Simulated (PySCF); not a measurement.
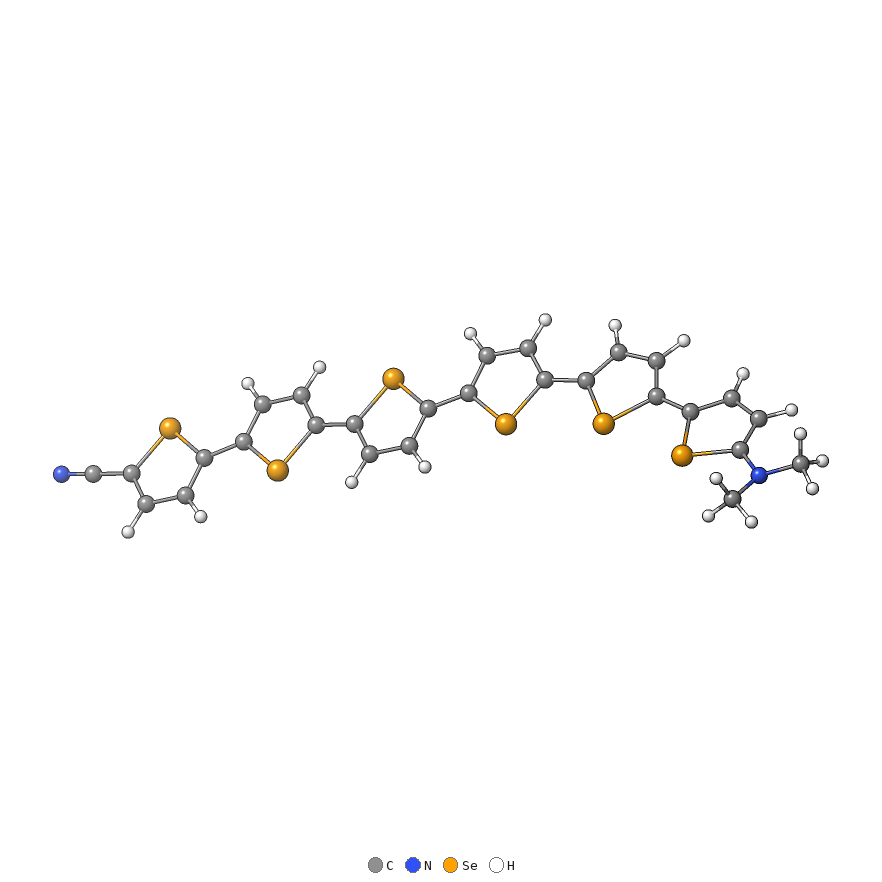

The computed structure is the end point of a GFN2-xTB optimisation. No frequency run is at hand to confirm it as a minimum. Properties computed with PBE/def2-SVP, gas phase (PySCF 2.14.0). Excitations: vertical, linear response.

### Give the LUMO energy (Kohn–Sham orbital) at this level.

−3.06 eV.

### Estimate the brightest of the 5 lowest singlets.

1.95 eV.

### Give the dipole moment at this level.

14.54 D.

### Estimate the HOMO energy (Kohn–Sham orbital).

−4.17 eV.

The geometry is semi-empirical. Around Se such bond lengths and angles can be off by a tenth of an ångström or more and by several degrees, and values that hang on the shape move with them.

Run time: the TDDFT PBE/def2-SVP run behind this (53 atoms in its input) took 2.1 min on 2 threads of Arm Neoverse N1, with a peak memory of 1.5 GiB. The host was shared with other jobs.
